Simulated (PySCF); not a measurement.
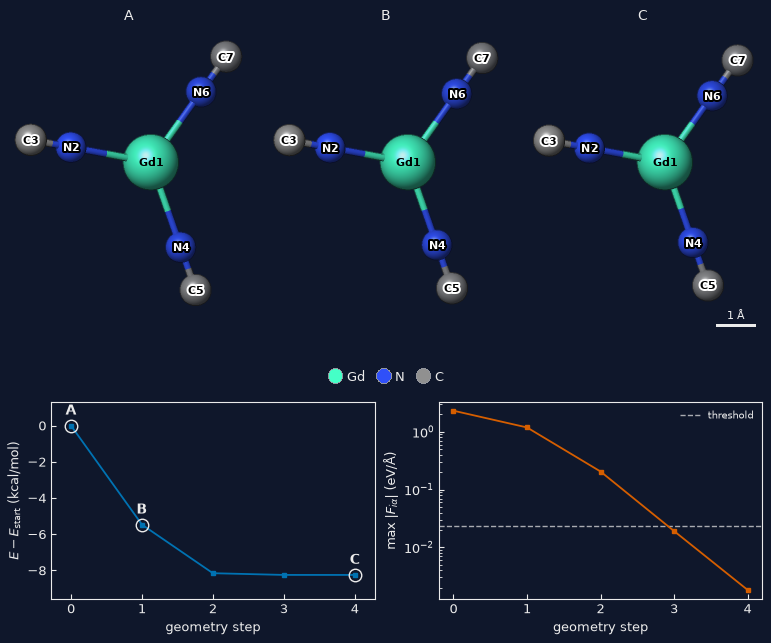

Frames of a relaxation of GdC3N3, marked on the history of the run. The picture is a ball-and-stick view, seen at a tilt.

The calculation used RKS PBE0, Gd lcecp-1-SVP with ECP53, N def2-SVP, C def2-SVP; non-relativistic Hamiltonian with scalar-relativistic core potentials; density fitting (PySCF 2.14.0).

Input file:
```
mol = gto.M(atom='''
Gd    -0.00000     0.00000    -0.00000
N      2.35522    -0.00002    -0.00000
C      3.53522    -0.00003    -0.00000
N     -1.17759     2.03969     0.00000
C     -1.76758     3.06160     0.00000
N     -1.17763    -2.03967    -0.00000
C     -1.76763    -3.06157    -0.00000''',
    basis={'Gd': 'lcecp-1-SVP', 'N': 'def2-SVP', 'C': 'def2-SVP'},
    ecp={'Gd': 'lcecp-1-SVP'},
    charge=0, spin=0)
mf = dft.RKS(mol, xc='PBE0')
mf.grids.atom_grid = (50, 194)  # f atoms: at least (60, 302), unpruned
mf = mf.density_fit()  # Gd AutoAux, N def2-universal-JKFIT, C def2-universal-JKFIT
mf.conv_tol = 1e-08; mf.max_cycle = 55
mf.kernel(dm0)
# quasi-Newton relaxation in Cartesian coordinates to a largest gradient under 0.00045 Eh/bohr, steps kept in the point group
```

Command:
```bash
OMP_NUM_THREADS=2 python run.py
```

Q: Describe the path.

A: After 4 geometry steps the energy has fallen by 8.25 kcal/mol. Largest force component: 2.3 eV/Å at the start, 0.0018 eV/Å at the end. The largest moves after the best rigid fit, 0.13 Å, are those of N2, N4 and N6. Largest moves by element: N 0.13 Å, C 0.12 Å. Gd stays in place. Near-neighbour distances that change, for instance: Gd1–N2 2.355 → 2.224 Å, N2–C3 1.180 → 1.187 Å. Cost: 20 s on 2 threads of Arm Neoverse V2, with other jobs on the host, peak memory 0.94 GiB. From step 0 to 1: N atoms move most (0.06 Å), energy −5.47 kcal/mol. From step 1 to 4: C atoms move most (0.08 Å), energy −2.78 kcal/mol.

```tsv
step	E − E(0), kcal/mol	largest force component, eV/Å
0	0.00	2.3216
1	-5.47	1.1904
2	-8.15	0.2054
3	-8.25	0.0191
4	-8.25	0.0018
```
